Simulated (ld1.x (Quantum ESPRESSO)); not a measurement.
**A PAW potential for magnesium, from input to tests**

Aim: build the potential from the settings below, then test how well it stands in for the atom: other configurations, scattering, ghost states and the plane-wave cutoff that it needs.

The numbers are computed with ld1.x (Quantum ESPRESSO) 7.5 (LDA (PW92), scalar-relativistic, spin-unpolarised reference atom).

### 1 The design

Typed settings, in words:

- element: magnesium (Mg, Z = 12)
- type: PAW
- frozen core: [He]
- valence charge: 10
- reference configuration: 2s2 2p6 3s0 3p0 (charge +2)
- partial waves: 2s (bound): rcut 0.95, rcutus 1.10 bohr; 3s (bound, empty): rcut 0.95, rcutus 1.10 bohr; 2p (bound): rcut 1.00, rcutus 1.10 bohr; 3p (bound, empty): rcut 1.00, rcutus 1.10 bohr; 3d channel at -0.2 Ry: rcut 1.15, rcutus 1.30 bohr; 3d channel at 2.05 Ry: rcut 1.15, rcutus 1.30 bohr
- local potential: all-electron potential smoothed inside 0.95 bohr (lloc = -1)
- core correction: Bessel-smoothed model core, default radius (core density twice the valence density)
- augmentation charge: BESSEL, radius 0.80 bohr

An earlier all-electron run gives the scale for the radii.

All-electron outer shells of the reference configuration (LDA (PW92), scalar-relativistic, ld1.x):

```
shell  level (eV)  outermost node (bohr)  outermost maximum (bohr)
   2s      -99.46                   0.18                      0.55
   2p      -66.84                      –                      0.47
   3s      -17.93                   0.89                      2.12
   3p      -12.60                   0.91                      2.50
   3d       -6.93                      –                      3.50
   4f       -3.43                      –                      7.89
```

### 2 The generation run

The input, Mg.in:

```
 &input
   title='Mg', zed=12., rel=1, dft='PW', iswitch=3,
   config='[Ne] 3s0 3p0 3d-2',
   nld=3, rlderiv=1.40, eminld=-9.0, emaxld=5.0, deld=0.04
 /
 &inputp
   pseudotype=3, lpaw=.true., tm=.true., lloc=-1, rcloc=0.95,
   nlcc=.true., new_core_ps=.true.,
   which_augfun='BESSEL', rmatch_augfun=0.80,
   file_pseudopw='Mg.UPF', file_wfcaegen='ae.wfc', file_wfcncgen='nc.wfc', file_beta='beta', file_chi='chi', file_wfcusgen='us.wfc'
 /
6
2S  1  0   2.00   0.00  0.95  1.10  0.0
3S  2  0   0.00   0.00  0.95  1.10  0.0
2P  2  1   6.00   0.00  1.00  1.10  0.0
3P  3  1   0.00   0.00  1.00  1.10  0.0
3D  3  2  -2.00  -0.20  1.15  1.30  0.0
3D  3  2  -2.00   2.05  1.15  1.30  0.0
 &test
   configts(1)='2s2 2p6 3s0 3p0'
 /
```

Launch:

```bash
$ ld1.x < Mg.in > Mg.out
```

Output in Mg.out (without the banner and most projector matrices):

```text
     Program LD1 v.7.5
     --------------------------- All-electron run ----------------------------

     Mg
     scalar relativistic calculation

     atomic number is 12.00
     dft =PW   lsd =0 sic =0 latt =0  beta=0.20 tr2=1.0E-14
     Exchange-correlation= PW
                           (   1   4   0   0   0   0   0)
     mesh =1129 r(mesh) = 100.99726 a.u. xmin = -7.00 dx = 0.01250
     1 Ry =  13.60569312 eV, c = 137.03599908

     n l     nl                  e(Ry)          e(Ha)          e(eV)
     1 0     1S 1( 2.00)       -93.6354       -46.8177     -1273.9738
     2 0     2S 1( 2.00)        -7.3101        -3.6550       -99.4584
     2 1     2P 1( 6.00)        -4.9125        -2.4563       -66.8384
     3 0     3S 1( 0.00)        -1.3175        -0.6587       -17.9249
     3 1     3P 1( 0.00)        -0.9263        -0.4632       -12.6030

     final scf error:  3.4E-15 reached in  26 iterations

     Etot =    -397.213642 Ry,    -198.606821 Ha,   -5404.366921 eV

     Ekin =     397.259621 Ry,     198.629811 Ha,    5404.992496 eV
     Encl =    -939.825885 Ry,    -469.912942 Ha,  -12786.982574 eV
     Eh   =     175.534565 Ry,      87.767283 Ha,    2388.269426 eV
     Exc  =     -30.181944 Ry,     -15.090972 Ha,    -410.646269 eV

     normalization and overlap integrals

     s(1S/1S) =  1.000000  <r> =   0.1311  <r2> =    0.0232  r(max) =   0.0854
     s(2S/2S) =  1.000000  <r> =   0.6981  <r2> =    0.5864  r(max) =   0.5502
     s(2P/2P) =  1.000000  <r> =   0.6840  <r2> =    0.5987  r(max) =   0.4736
     s(3S/3S) =  1.000000  <r> =   2.4765  <r2> =    7.0592  r(max) =   2.1225
     s(3P/3P) =  1.000000  <r> =   2.9541  <r2> =   10.1606  r(max) =   2.4970

     ------------------------ End of All-electron run ------------------------

     --------------------- Generating PAW atomic setup --------------------

      Generating local potential from pseudized AE potential:
      Matching radius rcloc =   0.9500

      Local pseudo, rcloc= 0.942 Estimated cut-off energy=    26.19 Ry

      Computing core charge for nlcc:

       r > 0.19 : true rho core
      Core charge pseudized with two Bessel functions
      Integrated core pseudo-charge :   1.59
      Wfc-us  2S rcutus= 1.094  Estimated cut-off energy=    43.09 Ry
      Wfc-us  3S rcutus= 1.094  Estimated cut-off energy=    88.02 Ry
      Wfc-us  2P rcutus= 1.094  Estimated cut-off energy=    67.82 Ry
      Wfc-us  3P rcutus= 1.094  Estimated cut-off energy=   126.90 Ry
      Wfc-us  3D rcutus= 1.304  Estimated cut-off energy=    61.67 Ry
      Wfc-us  3D rcutus= 1.304  Estimated cut-off energy=    64.63 Ry

     Required augmentation: BESSEL   radius:    0.800000
     Suggested rho cutoff for augmentation: 154.91 Ry

     Estimated PAW energy = -137.909449 Ryd

     The PAW screened D coefficients
     1.03439     1.05659     0.00000     0.00000     0.00000     0.00000
     1.05659     0.34382     0.00000     0.00000     0.00000     0.00000
     0.00000     0.00000    -4.15545    -0.90044     0.00000     0.00000
     0.00000     0.00000    -0.90044    -0.51729     0.00000     0.00000
     0.00000     0.00000     0.00000     0.00000    -0.03743    -0.04494
     0.00000     0.00000     0.00000     0.00000    -0.04494    -0.04646

     The PAW descreened D coefficients (US)
     0.43717    -0.39756     0.00000     0.00000     0.00000     0.00000
    -0.39756    -0.57442     0.00000     0.00000     0.00000     0.00000
     0.00000     0.00000     2.07075    -0.32063     0.00000     0.00000
     0.00000     0.00000    -0.32063    -0.70639     0.00000     0.00000
     0.00000     0.00000     0.00000     0.00000    -0.03141     0.00018
     0.00000     0.00000     0.00000     0.00000     0.00018     0.04868

     ------------------- End of pseudopotential generation -------------------

     [... the all-electron block is printed once more ...]


     Computing logarithmic derivative in   1.39635
     Computing logarithmic derivative in   1.39635
     Computing the partial wave expansion
     R is outside the sphere for l=    0 j= 0.00
     R is outside the sphere for l=    0 j= 0.00
     R is outside the sphere for l=    1 j= 0.00
     R is outside the sphere for l=    1 j= 0.00
     R is outside the sphere for l=    2 j= 0.00
     R is outside the sphere for l=    2 j= 0.00

     ---------------------- Testing the pseudopotential ----------------------

     Mg
     scalar relativistic calculation

     atomic number is 12.00   valence charge is 10.00
     dft = SLA  PW   NOGX NOGC   lsd =0 sic =0 latt =0  beta=0.20 tr2=1.0E-14
     mesh =1129 r(mesh) = 100.99726 xmin = -7.00 dx = 0.01250

     n l     nl             e AE (Ry)        e PS (Ry)    De AE-PS (Ry)
     1 0     2S   1( 2.00)       -7.31005       -7.31005       -0.00000
     2 1     2P   1( 6.00)       -4.91253       -4.91254        0.00001
     2 0     3S   1( 0.00)       -1.31745       -1.31744       -0.00001
     3 1     3P   1( 0.00)       -0.92631       -0.92629       -0.00001

     eps = 9.9E-18  iter =  4

     Etot =    -397.213642 Ry,    -198.606821 Ha,   -5404.366921 eV
     Etotps =  -137.909472 Ry,     -68.954736 Ha,   -1876.353954 eV

     Ekin =     129.232844 Ry,      64.616422 Ha,    1758.302411 eV
     Encl =    -322.525853 Ry,    -161.262927 Ha,   -4388.187783 eV
     Ehrt =      85.565476 Ry,      42.782738 Ha,    1164.177614 eV
     Ecxc =     -30.181939 Ry,     -15.090969 Ha,    -410.646197 eV
     (Ecc =      -8.055652 Ry,      -4.027826 Ha,    -109.602723 eV)

     ---------------------- End of pseudopotential test ----------------------
```

Run time: 2 s. Hardware: 1 thread of Intel Xeon 6975P-C, shared host. (Generation and the later configuration tests together.)

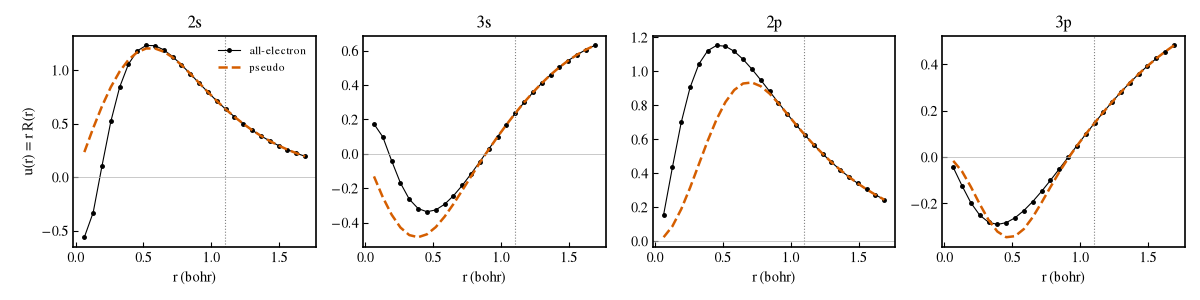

Bound waves of the atom and their pseudo partners (2s, 3s, 2p, 3p), with the matching radii dotted. The curves join 26 sampled radii.

[end of part 1 of 2]
